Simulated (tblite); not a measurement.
**C6H11Si (charge +1): geometry relaxation**

The run: geometry relaxation of C6H11Si, charge +1. Method and program: GFN2-xTB geometry optimisation, gas phase (tblite 0.8.0).

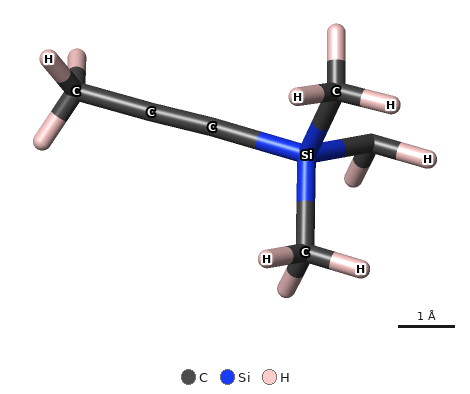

The starting structure (stick view, seen at a tilt). Bond lengths as drawn: C–C 1.19 to 1.48 Å, C–H 1.07 to 1.12 Å and C–Si 1.86 to 1.90 Å.

The input
```
{"job": {"kind": "relax", "xc": "GFN2-xTB", "basis": "xTB"}, "charge": 1, "multiplicity": 1}
C      3.694500    -0.023700    -0.157400
C      2.216700    -0.009400    -0.115000
C      1.026000    -0.025300    -0.038800
Si    -0.834000     0.016000     0.013800
C     -1.509800    -0.945500    -1.433500
C     -1.388100    -0.819100     1.627200
C     -1.414500     1.793100    -0.024400
H      4.069800     0.950500    -0.532700
H      4.057900    -0.823400    -0.814600
H      4.107400    -0.178900     0.851000
H     -2.615200    -0.940300    -1.448400
H     -1.172300    -0.495100    -2.387800
H     -1.037900    -1.857500     1.700100
H     -2.468500    -0.822300     1.707800
H     -0.978000    -0.265600     2.508600
H     -1.079900     2.288200    -0.912400
H     -1.020200     2.358900     0.848300
H     -2.518600     1.826700     0.013300
```

The first line tells a small driver script what to run in tblite; the rest is the geometry in Å.

Hardware: 1 CPU thread, shared host.

Run as:
```bash
OMP_NUM_THREADS=1 python <driver script> task.json out
```

Output
```
step      E/eV     max force
  0    -531.82647    4.072
  1    -531.92159    6.747
  2    -532.28065    1.806
  3    -532.41963    1.633
  4    -532.54078    1.516
  5    -532.58942    0.667
  6    -532.61545    0.549
  7    -532.63273    0.377
  8    -532.63670    0.153
  9    -532.63994    0.150
 10    -532.64306    0.249
 11    -532.64738    0.285
 12    -532.65238    0.253
 13    -532.65973    0.230
 14    -532.67294    0.483
 15    -532.70101    0.837
 16    -532.74135    1.033
 17    -532.80393    1.417
 18    -532.91631    2.374
 19    -532.97747    2.764
 20    -533.24860    4.220
 21    -533.57771    2.597
 22    -534.12780    2.943
 23    -534.15925    7.129
 24    -534.75658    3.327
 25    -535.01174    1.250
 26    -535.20960    0.830
 27    -535.36565    1.285
 28    -535.43890    0.842
 29    -535.51513    0.591
 30    -535.53989    0.620
 31    -535.58440    0.534
 32    -535.61219    0.422
 33    -535.63785    0.415
 34    -535.65960    0.596
 35    -535.68804    0.717
 36    -535.71432    0.490
 37    -535.73144    0.351
 38    -535.74382    0.321
 39    -535.75792    0.428
 40    -535.77349    0.474
 41    -535.78889    0.338
 42    -535.80112    0.254
 43    -535.80907    0.208
 44    -535.81398    0.180
 45    -535.81802    0.152
 46    -535.82196    0.152
 47    -535.82554    0.148
 48    -535.82809    0.109
 49    -535.82988    0.106
 50    -535.83188    0.110
 51    -535.83463    0.125
 52    -535.83759    0.138
 53    -535.83974    0.105
 54    -535.84109    0.092
 55    -535.84251    0.092
 56    -535.84505    0.146
 57    -535.84917    0.173
 58    -535.85414    0.198
 59    -535.85853    0.168
 60    -535.86297    0.152
 61    -535.86809    0.170
 62    -535.87296    0.173
 63    -535.87630    0.127
 64    -535.87801    0.080
 65    -535.87928    0.089
 66    -535.88121    0.139
 67    -535.88427    0.175
 68    -535.88779    0.135
 69    -535.89009    0.101
 70    -535.89135    0.133
 71    -535.89339    0.147
 72    -535.89624    0.141
 73    -535.89936    0.120
 74    -535.90224    0.135
 75    -535.90484    0.136
 76    -535.90788    0.125
 77    -535.91214    0.142
 78    -535.91574    0.175
 79    -535.91874    0.198
 80    -535.92152    0.101
 81    -535.92311    0.086
 82    -535.92476    0.096
 83    -535.92793    0.112
 84    -535.93255    0.127
 85    -535.93761    0.149
 86    -535.94209    0.172
 87    -535.94617    0.142
 88    -535.94958    0.295
 89    -535.95701    0.156
 90    -535.96535    0.139
 91    -535.96963    0.151
 92    -535.97180    0.131
 93    -535.97498    0.216
 94    -535.97900    0.272
 95    -535.98129    0.195
 96    -535.98280    0.079
 97    -535.98334    0.091
 98    -535.98384    0.043
 99    -535.98403    0.026
100    -535.98414    0.019
101    -535.98423    0.019
102    -535.98432    0.017
103    -535.98439    0.016
104    -535.98448    0.025
105    -535.98459    0.031
106    -535.98470    0.028
107    -535.98482    0.029
108    -535.98494    0.030
109    -535.98505    0.026
110    -535.98518    0.035
111    -535.98533    0.027
112    -535.98556    0.031
113    -535.98590    0.039
114    -535.98629    0.045
115    -535.98667    0.044
116    -535.98698    0.039
117    -535.98724    0.032
118    -535.98744    0.025
119    -535.98758    0.021
120    -535.98768    0.021
121    -535.98776    0.021
122    -535.98783    0.020
123    -535.98789    0.019
124    -535.98795    0.021
125    -535.98800    0.026
126    -535.98805    0.021
127    -535.98807    0.010
128    -535.98809    0.013
129    -535.98811    0.018
130    -535.98815    0.024
131    -535.98820    0.024
132    -535.98827    0.022
133    -535.98838    0.030
134    -535.98850    0.026
135    -535.98861    0.028
136    -535.98867    0.018
137    -535.98871    0.019
138    -535.98874    0.019
139    -535.98877    0.020
140    -535.98880    0.017
141    -535.98883    0.010
142    -535.98886    0.012
143    -535.98889    0.016
144    -535.98893    0.017
145    -535.98896    0.011
146    -535.98897    0.006
```

Trajectory as extended XYZ (Å, eV, eV/Å), 6 of the 147 frames kept, from step=0 to step=146
```
18
Properties=species:S:1:pos:R:3:forces:R:3 step=0 energy=-531.82647
C     3.6945   -0.0237   -0.1574   -1.0490   0.3160   0.0310
C     2.2167   -0.0094   -0.1150    4.0710  -0.0620  -0.0660
C     1.0260   -0.0253   -0.0388   -2.6400   0.1330  -0.0430
Si   -0.8340    0.0160    0.0138    1.7340  -1.8430   1.1410
C    -1.5098   -0.9455   -1.4335   -1.1560   2.4690  -0.9370
C    -1.3881   -0.8191    1.6272    0.4440   0.1840   0.8910
C    -1.4145    1.7931   -0.0244   -1.1890   1.3400   0.5070
H     4.0698    0.9505   -0.5327   -0.2750  -0.5110   0.1480
H     4.0579   -0.8234   -0.8146   -0.2100   0.2130   0.1220
H     4.1074   -0.1789    0.8510   -0.2680   0.0390  -0.2860
H    -2.6152   -0.9403   -1.4484    0.5470  -0.7240  -0.0650
H    -1.1723   -0.4951   -2.3878    0.0580  -1.1150   0.2290
H    -1.0379   -1.8575    1.7001   -0.0700   0.4290  -0.0800
H    -2.4685   -0.8223    1.7078   -0.1050   0.0070   0.0510
H    -0.9780   -0.2656    2.5086   -0.3720  -0.5140  -0.6810
H    -1.0799    2.2882   -0.9124    0.1120   0.2240  -0.4480
H    -1.0202    2.3589    0.8483   -0.1800  -0.6630  -0.4960
H    -2.5186    1.8267    0.0133    0.5500   0.0770  -0.0180
18
Properties=species:S:1:pos:R:3:forces:R:3 step=29 energy=-535.51513
C     3.8471    0.0361   -0.1865    0.0430  -0.0200   0.0070
C     2.4299   -0.0046   -0.1135    0.1890  -0.1350   0.0210
C     1.2376   -0.1780    0.0211   -0.1350  -0.2140   0.0360
Si   -0.5102   -0.5916    0.2268    0.1360  -0.0940   0.2040
C    -1.6276    0.0698   -1.1010    0.1450   0.0420  -0.1120
C    -1.4077   -0.9623    1.8261    0.0130  -0.1680   0.0440
C    -1.7170    1.5270   -0.5747   -0.0350  -0.1550  -0.0950
H     4.2461    0.9735   -0.5670   -0.1260   0.0700   0.0090
H     4.1664   -0.7711   -0.8467    0.1220  -0.0040   0.0160
H     4.2202   -0.1385    0.8224    0.2040   0.0140  -0.0260
H    -2.6048   -0.4016   -1.1726   -0.0400   0.0450  -0.0420
H    -1.1615    0.0142   -2.0768   -0.0870   0.1410  -0.3160
H    -1.2573   -2.0095    2.0862   -0.1000   0.0540   0.2780
H    -2.4806   -0.7894    1.6865    0.0980  -0.0810   0.1090
H    -1.0656   -0.3313    2.6505   -0.0140  -0.2140  -0.0600
H    -1.3285    2.2416   -1.3039   -0.3400  -0.1460   0.1670
H    -1.1016    1.6187    0.3258   -0.2340   0.5320  -0.1050
H    -2.7496    1.7247   -0.2976    0.1600   0.3330  -0.1360
18
Properties=species:S:1:pos:R:3:forces:R:3 step=58 energy=-535.85414
C     3.8750   -0.0478   -0.1716   -0.0650  -0.0110   0.0050
C     2.4822   -0.3015   -0.0172   -0.0300   0.0990   0.0130
C     1.2863   -0.4542    0.1361   -0.1080  -0.0210   0.0110
Si   -0.5187   -0.5381    0.3303    0.0530   0.0370   0.1870
C    -1.5610    0.2328   -1.0385    0.0780   0.0440   0.0400
C    -1.3446   -1.1043    1.9266    0.0110  -0.0310  -0.0240
C    -1.8633    1.7230   -0.7368   -0.0060  -0.1390  -0.0610
H     4.0124    0.9602   -0.5627    0.0280   0.0210   0.0020
H     4.3245   -0.7536   -0.8664   -0.0070  -0.0770  -0.0370
H     4.3719   -0.1316    0.7925    0.0600  -0.0060   0.0450
H    -2.4967   -0.3158   -1.1690   -0.0210   0.0390  -0.0240
H    -1.0332    0.1658   -1.9908    0.0350  -0.0400  -0.0670
H    -1.1338   -2.1515    2.1270    0.0180  -0.1220  -0.0110
H    -2.4287   -0.9939    1.8689   -0.0210   0.0100  -0.0230
H    -1.0092   -0.5567    2.8075    0.0690   0.0810  -0.1050
H    -1.6340    2.3337   -1.6006   -0.0030   0.0330  -0.1210
H    -1.2759    2.1130    0.0903   -0.0880   0.0070   0.0260
H    -2.9180    1.8480   -0.5206   -0.0040   0.0740   0.1440
18
Properties=species:S:1:pos:R:3:forces:R:3 step=88 energy=-535.94958
C     3.8556   -0.1137   -0.1265    0.0750   0.1220   0.0970
C     2.4564   -0.2022    0.0874   -0.1130   0.0110   0.0080
C     1.2617   -0.2430    0.2998   -0.0910  -0.0890  -0.0840
Si   -0.5409   -0.4086    0.3883    0.0360  -0.0170  -0.0190
C    -1.5033    0.2964   -1.0695   -0.0400   0.0720   0.0630
C    -1.3212   -1.1527    1.9198    0.0040   0.0270  -0.0030
C    -1.9329    1.7479   -0.8000   -0.0240   0.2300   0.0020
H     4.0936    0.8637   -0.5416    0.0710   0.0690  -0.0270
H     4.1814   -0.8782   -0.8250    0.0290  -0.1160  -0.0630
H     4.3770   -0.2395    0.8201    0.1010  -0.0210   0.0270
H    -2.3903   -0.2997   -1.2908   -0.0460  -0.0320  -0.0440
H    -0.8763    0.2834   -1.9633    0.0420  -0.0360  -0.0630
H    -1.0452   -2.1974    2.0066    0.0860  -0.2020   0.0610
H    -2.4096   -1.1166    1.9180   -0.0380   0.1210  -0.0090
H    -0.9512   -0.6486    2.8114   -0.0750  -0.0020   0.0750
H    -2.2593    2.2065   -1.7384    0.0240  -0.0770   0.2650
H    -1.0986    2.3370   -0.4035   -0.2500  -0.0730  -0.1390
H    -2.7618    1.7927   -0.0876    0.2100   0.0150  -0.1490
18
Properties=species:S:1:pos:R:3:forces:R:3 step=117 energy=-535.98724
C     3.9206   -0.1209   -0.0765   -0.0020  -0.0050   0.0140
C     2.5094   -0.2152    0.0833   -0.0040  -0.0030  -0.0280
C     1.3040   -0.2930    0.2141   -0.0160  -0.0050   0.0000
Si   -0.5005   -0.4111    0.3466   -0.0170  -0.0050  -0.0080
C    -1.5367    0.3083   -1.0598   -0.0020   0.0130  -0.0100
C    -1.3161   -1.1436    1.8729   -0.0030   0.0010  -0.0090
C    -1.9791    1.7558   -0.7879    0.0230  -0.0220   0.0030
H     4.1828    0.8549   -0.4864    0.0120  -0.0080   0.0170
H     4.2682   -0.8946   -0.7618   -0.0090   0.0010  -0.0040
H     4.4148   -0.2554    0.8853    0.0190   0.0190   0.0050
H    -2.4298   -0.3021   -1.2288    0.0150  -0.0020   0.0170
H    -0.9637    0.2909   -1.9921   -0.0150  -0.0030   0.0010
H    -1.0699   -2.1995    1.9848    0.0020   0.0200  -0.0010
H    -2.4034   -1.0604    1.8218    0.0090  -0.0040   0.0150
H    -0.9847   -0.6410    2.7816   -0.0010  -0.0080  -0.0030
H    -2.5763    2.1086   -1.6237   -0.0010   0.0250  -0.0050
H    -1.1212    2.4142   -0.6804   -0.0040   0.0030  -0.0080
H    -2.5833    1.8315    0.1121   -0.0060  -0.0170   0.0040
18
Properties=species:S:1:pos:R:3:forces:R:3 step=146 energy=-535.98897
C     3.9230   -0.1298   -0.0461   -0.0010   0.0010   0.0000
C     2.5070   -0.2195    0.0700   -0.0040   0.0030   0.0020
C     1.2982   -0.2938    0.1692    0.0000  -0.0030   0.0030
Si   -0.5059   -0.4121    0.3085   -0.0020  -0.0020  -0.0050
C    -1.5720    0.3082   -1.0742    0.0020  -0.0010   0.0010
C    -1.2816   -1.1385    1.8584   -0.0010   0.0030  -0.0020
C    -1.9892    1.7603   -0.7896    0.0010   0.0010  -0.0050
H     4.2035    0.8454   -0.4444    0.0020   0.0010  -0.0010
H     4.2868   -0.9035   -0.7228    0.0030   0.0000   0.0000
H     4.3890   -0.2651    0.9299   -0.0010  -0.0010  -0.0010
H    -2.4761   -0.2941   -1.2093    0.0030   0.0000   0.0020
H    -1.0305    0.2797   -2.0245   -0.0030   0.0020   0.0030
H    -1.0254   -2.1914    1.9707    0.0030   0.0010   0.0000
H    -2.3699   -1.0628    1.8402   -0.0020   0.0000  -0.0010
H    -0.9274   -0.6283    2.7540    0.0020  -0.0030   0.0020
H    -2.5967    2.1288   -1.6117   -0.0010  -0.0010   0.0020
H    -1.1216    2.4080   -0.6954   -0.0020  -0.0020   0.0030
H    -2.5762    1.8359    0.1221    0.0030   0.0030  -0.0020
```

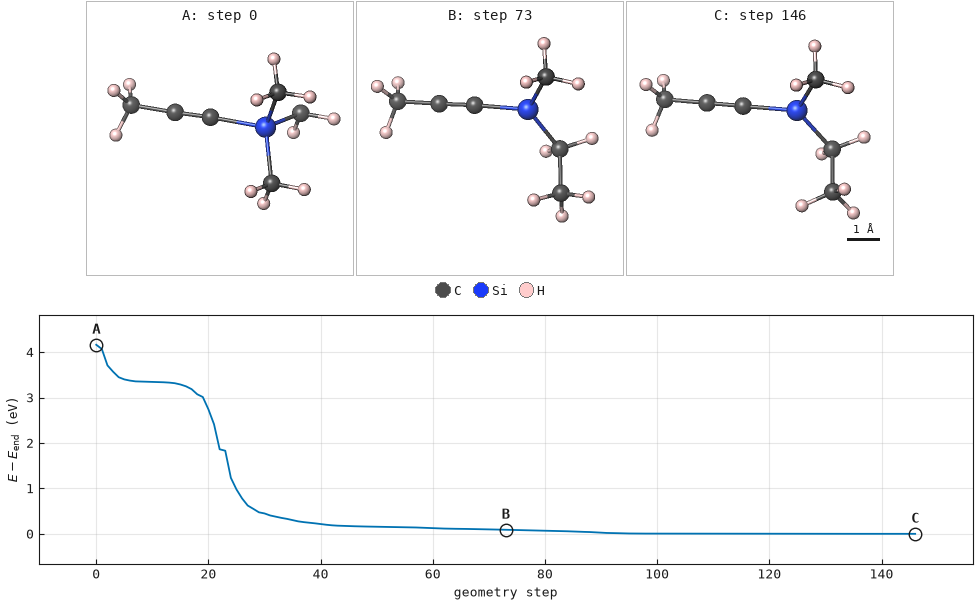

Frames of the relaxation (ball-and-stick view, seen at a tilt) above the curves, on which the letters mark them (steps are counted from 0).

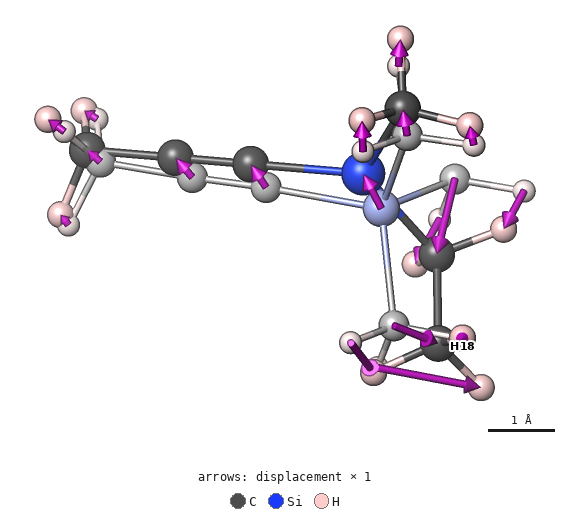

Start (faint) and end (solid) with the displacements as pink arrows, at true length (ball-and-stick view, seen at a tilt). The two geometries are laid on each other by the best rigid fit. The largest move after the best rigid fit is that of H16, 1.64 Å. By element the largest moves are H 1.64 Å, C 1.35 Å, Si 0.61 Å. Among the contacts that change: C5–C7 3.081 → 1.537 Å, Si4–C7 1.870 → 2.850 Å, C1–C2 1.478 → 1.424 Å, C3–Si4 1.861 → 1.813 Å. New bonds form: C5–C7 (3.08 → 1.54 Å). Bonds break: Si4–C7 (1.87 → 2.85 Å). Among the angles that change: C3–Si4–C6 107.8° → 120.0°, C5–Si4–C6 109.1° → 121.2°, C3–Si4–C5 109.2° → 118.7°. The energy falls by 4.163 eV in 146 geometry steps. The largest force component goes from 4.1 to 0.005 eV/Å. (Atoms are counted from 1 in the order of the input.)

Summary

```json
{"quantity": "outcome", "value": "converged"}
{"quantity": "total energy", "value": "−535.9890 eV"}
{"quantity": "wall time", "value": "0.89 s"}
{"quantity": "peak memory", "value": "0.88 GiB"}
```

Notes

The bonding changed during the run.

Hardware: one thread of Arm Neoverse V2. The machine was shared with other jobs.
